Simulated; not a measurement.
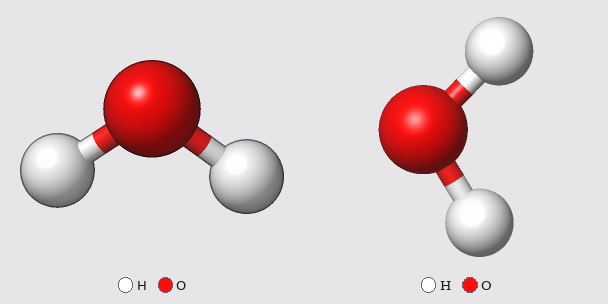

Two views of one molecule.

Computed geometry: PBE0-D4/def2-TZVP optimisation.

What does the picture show?

The molecule is H₂O. This geometry has C2v symmetry. Coordination: 1 O bent.

The parts below concern this one geometry. Atoms keep their numbers from picture to picture.

### Geometry

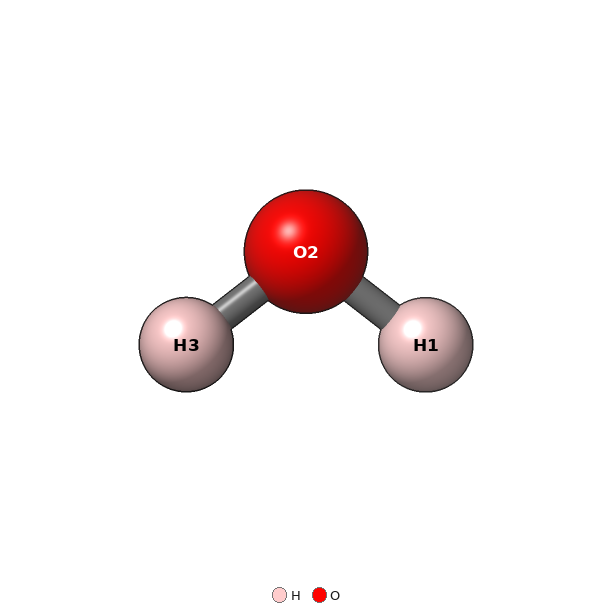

Numbered structure.

Estimate the angles H1–O2–H3.

| angle | degrees |
| --- | --- |
| H1–O2–H3 | 105.1 |

### Vibrations

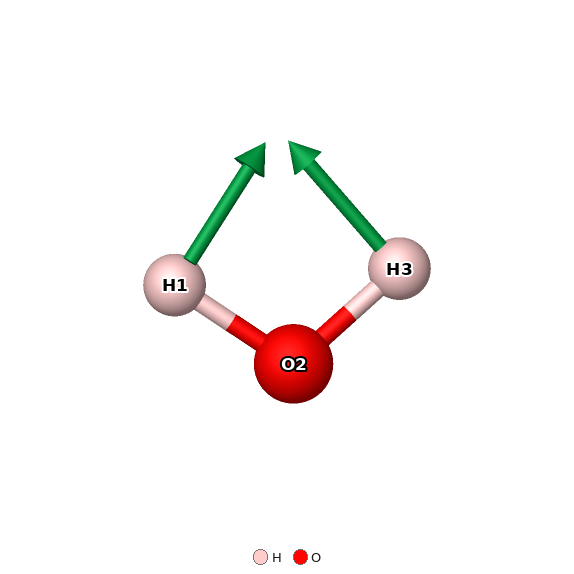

The arrows show one normal mode. Harmonic vibrations computed with RKS PBE0-D4/def2-TZVP at a stationary point of the same level.

**Describe the motion.**

Mostly H–O–H bending.

**Estimate its harmonic wavenumber.**

1623 cm⁻¹; it is mode 1 of 3 counted from the lowest.

### Dipole moment

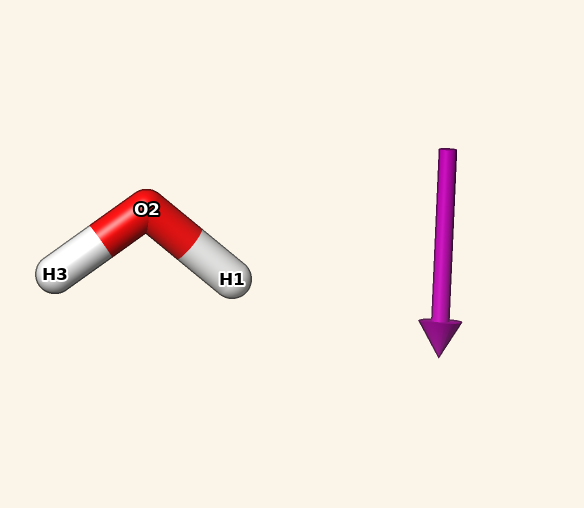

The arrow beside the molecule shows the direction of the dipole moment, from the negative to the positive end (its length means nothing). Method: RKS PBE0-D4/def2-TZVP.

**Estimate the dipole moment.**

2.07 D; it points from the side of O2 to the side of H1, H3 (the outermost atoms at the two ends).

### Electronic properties

Level of theory: RKS PBE0-D4/def2-TZVPP.

Predict the main results.

- HOMO energy (Kohn–Sham orbital): −8.90 eV
- LUMO energy (Kohn–Sham orbital): 0.85 eV
- HOMO–LUMO gap: 9.75 eV

### Charges

The questions are on Mulliken charges. Level of theory: RKS PBE0-D4/def2-TZVP.

List the Mulliken charges.

```
atom  value (e)
  H1       0.32
  O2      −0.65
  H3       0.32
```

Mulliken values depend strongly on the basis set and can even reverse the polarity of a bond.

Wall-clock times with 3 atoms in the input: PBE0-D4/def2-TZVPP, 0.36 s; PBE0-D4/def2-TZVP vibrational analysis, 1.7 s; PBE0-D4/def2-TZVP relaxation, 1.7 s. They ran on 4 threads of AMD EPYC 7R13. Launch command: `dft run in.yaml --threads 4 --pin off --events-out ev --progress --plain --max-ram 66560MiB --backend cpu`. The times give a sense of scale, and aren't a controlled comparison. The hosts were shared with other jobs. The program was a development build.
